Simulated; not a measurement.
# PdTe₂: zone-centre modes as displacements

A single layer of PdTe₂ with a hexagonal cell, 2.7 Å from its lowest to its highest nuclei, a = 3.964 Å in the plane. The arrows show how the atoms move in two of the vibrations at the zone centre; half a period later all arrows turn round. Modes computed with PBEsol by linear response (a plane-wave cutoff of 420 eV and 12 × 12 × 1 k-points).

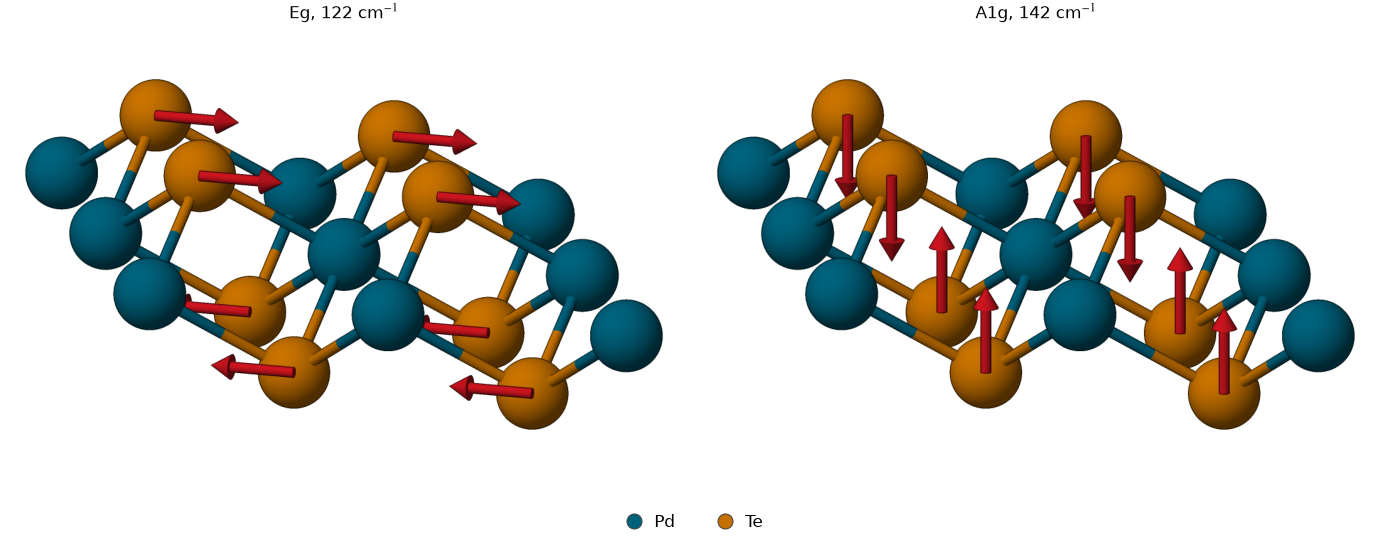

- The Eg mode at 122 cm⁻¹ is twofold, so the motion can also point elsewhere; in it only Te atoms move.
- The A1g mode at 142 cm⁻¹: the Pd atom stays at rest and the Te atoms move.

The run (DFPT phonons, PBEsol, Te2Pd, 3 atoms, k-mesh 12×12×1, cutoff 420 eV) took 38 s on 4 threads of AMD EPYC 9R45 (Zen 5), shared host.
